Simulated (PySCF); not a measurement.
Run report: Pt, atomic calculation

System: Pt, configuration 1s2 2s2 2p6 3s2 3p6 3d10 4s2 4p6 4d10 4f14 5s2 5p6 5d8 6s1 7s1, multiplicity 5.
Method: unrestricted PBE, aug-cc-pVQZ-PP with ECP60, scalar-relativistic core potential (PySCF).

### Log (extracts)
```
damping factor = 0
level_shift factor = 0
DIIS = <class 'pyscf.scf.diis.CDIIS'>
diis_start_cycle = 1
diis_space = 10
diis_damp = 0
SCF conv_tol = 1e-09
SCF conv_tol_grad = None
number electrons alpha = 11  beta = 7
XC functionals = PBE
    J. P. Perdew, K. Burke, and M. Ernzerhof.,  Phys. Rev. Lett. 77, 3865 (1996)
    J. P. Perdew, K. Burke, and M. Ernzerhof.,  Phys. Rev. Lett. 78, 1396 (1997)
    J. P. Perdew, K. Burke, and M. Ernzerhof.,  Phys. Rev. Lett. 77, 3865 (1996)
    J. P. Perdew, K. Burke, and M. Ernzerhof.,  Phys. Rev. Lett. 78, 1396 (1997)
cycle= 1 E= -119.146216800643  delta_E= -0.0105  |g|= 0.0338  |ddm|= 0.371
cycle= 2 E= -119.146163039007  delta_E= 5.38e-05  |g|= 0.0404  |ddm|= 0.0952
cycle= 3 E= -119.146664992426  delta_E= -0.000502  |g|= 0.00179  |ddm|= 0.0374
cycle= 4 E= -119.146666364659  delta_E= -1.37e-06  |g|= 0.000188  |ddm|= 0.00362
cycle= 5 E= -119.146666379113  delta_E= -1.45e-08  |g|= 3.49e-06  |ddm|= 0.000387
cycle= 6 E= -119.146666379119  delta_E= -5.78e-12  |g|= 1.56e-07  |ddm|= 7.82e-06
converged SCF energy = -119.146666379119  <S^2> = 6.0007747  2S+1 = 5.0003099
```

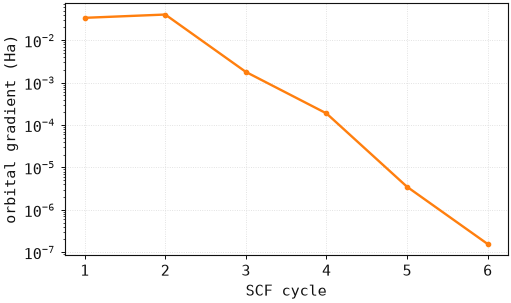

**Figure 1.** Convergence: orbital gradient against the SCF cycle. The residual falls almost steadily, with no more than small rises or pauses. It goes from 0.034 to 1.6×10⁻⁷ in 6 steps.

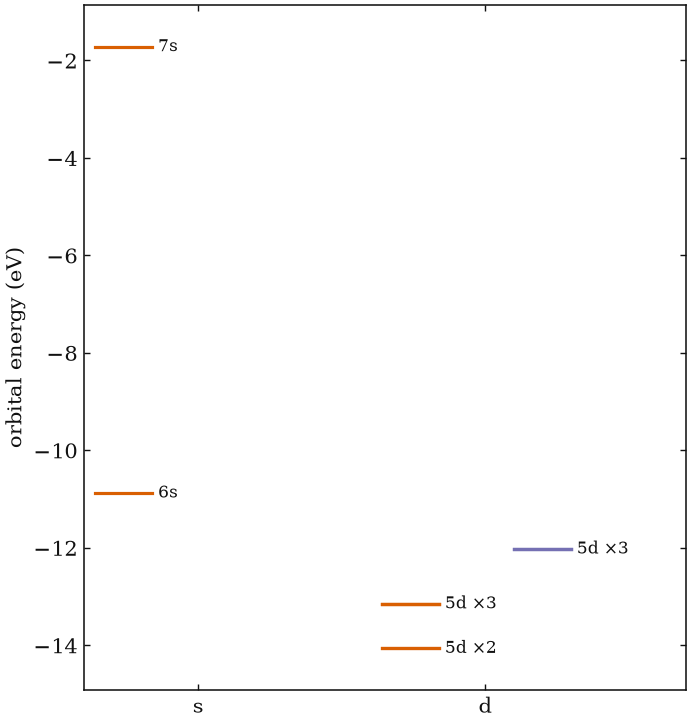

**Figure 2.** Orbital energies of the mean field, from the top down to −14.1 eV, by angular momentum, α spin at the left of each column and β at the right; ×n counts the orbitals under one label. Empty levels that the record names by l alone aren't drawn. The highest filled orbital is 7s α at −1.72 eV, the lowest empty one d β at −11.1 eV.

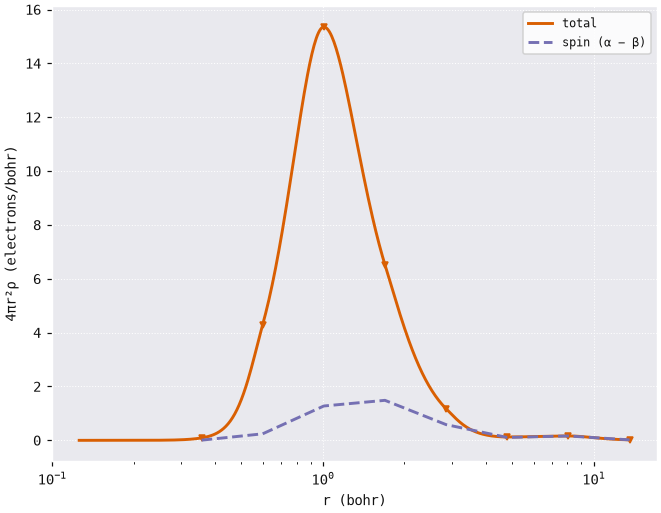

**Figure 3.** Spherically averaged radial density 4πr²ρ of the mean field (valence electrons alone, under a core potential) and its spin part; markers are the stored points, which are sparse, and the line is a monotone interpolation between them. The largest stored value is 15.4 electrons/bohr at r = 1.0 bohr. Root-mean-square radii of the shells: 5s 1.02, 5p 1.18, 5d 1.75, 6s 2.81, 7s 8.53 bohr.

### Input file
```python
from pyscf import gto, scf, dft, mp, cc
mol = gto.M(atom="Pt 0 0 0", charge=0, spin=4, symmetry="D2h",
            basis="aug-cc-pVQZ-PP",
            ecp="aug-cc-pVQZ-PP")
mf = dft.UKS(mol, xc="PBE")
mf.irrep_nelec = {'Ag': (5, 1), 'B1g': (1, 1), 'B2g': (1, 1), 'B3g': (1, 1), 'B1u': (1, 1), 'B2u': (1, 1), 'B3u': (1, 1)}
mf.kernel()
```

The script is an equivalent of what the driver set up; the driver started from orbitals of its own, so the log can be shorter than this script's would be, and it computed the properties (radii, ⟨L²⟩, response) afterwards. It held the occupations shell by shell, which the script's counts by irreducible representation don't always enforce.

### Key numbers

- outcome: converged
- total energy (valence electrons, under a core potential): −119.146666 hartree
- ⟨S²⟩: 6.001
- ⟨L²⟩: 12.01
- SCF iterations: 6
- hardware: 1 CPU thread, shared host
- CPU time: 25 s (integrals apart)

### Notes

The driver held the occupations shell by shell, and empty p levels lie below the filled 7s. This is not the ground configuration of the species. Limits: unstable response matrix: no polarizability.
